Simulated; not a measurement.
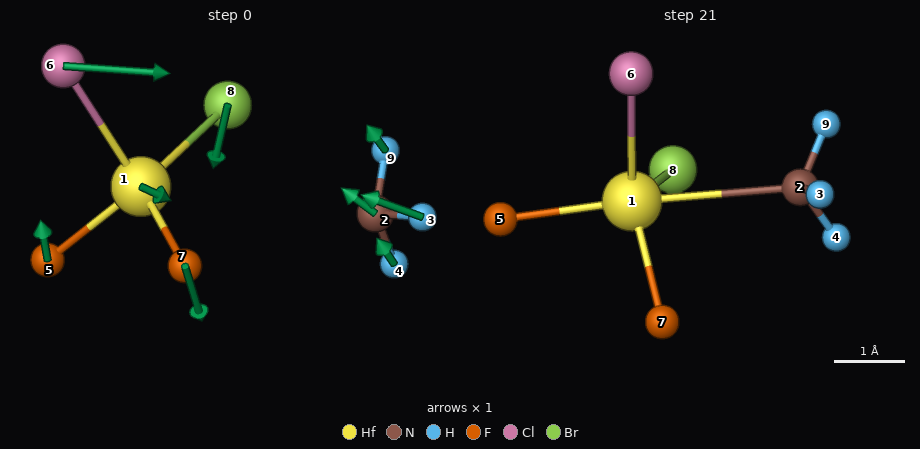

The structure of HfNH₃BrClF₂ before (left) and after (right) a relaxation, at one scale. The green arrows give the displacements, at their true length.

The picture is a ball-and-stick view, seen from a free direction.

The run was meant to prepare an end point of a later path (reaction) calculation, from a guessed geometry; whether the relaxed structure still is that end point isn't judged here.

These are results of an electronic-structure code, RKS PBE-D4/def2-SVP, not measurements. Settings: no spin polarisation; force threshold 0.03 eV/Å; at most 50 steps.

Question: Describe what moved and what it gained.

Answer: Over 21 geometry steps the energy falls by 1.048 eV. Largest force component: 1.1 eV/Å at the start, 0.002 eV/Å at the end. The forces were under the threshold at step 18 (counted from 0), but the run went on from there. The largest move after the best rigid fit is that of Cl6, 1.56 Å. Largest moves by element: Cl 1.56 Å, F 1.26 Å, Br 1.14 Å, H 1.03 Å, N 0.65 Å, Hf 0.55 Å. Near-neighbour distances that change, for instance: Hf1–H3 4.119 → 2.991 Å, Hf1–N2 3.392 → 2.443 Å, Hf1–H4 3.888 → 2.988 Å, Hf1–H9 3.605 → 3.001 Å. New bonds form, among them: Hf1–N2 (3.39 → 2.44 Å). Among the angles between lasting bonds that change: F7–Hf1–Br8 131.9° → 117.3°, Cl6–Hf1–Br8 105.2° → 118.4°, Cl6–Hf1–F7 104.6° → 117.5°. Cost: 57 s on 4 threads of Arm Neoverse V2 (shared host), peak memory 0.19 GiB.

Limits of the set-up: the start holds two separate molecules, 2.8 Å apart at their closest, whose relative position is a soft coordinate.
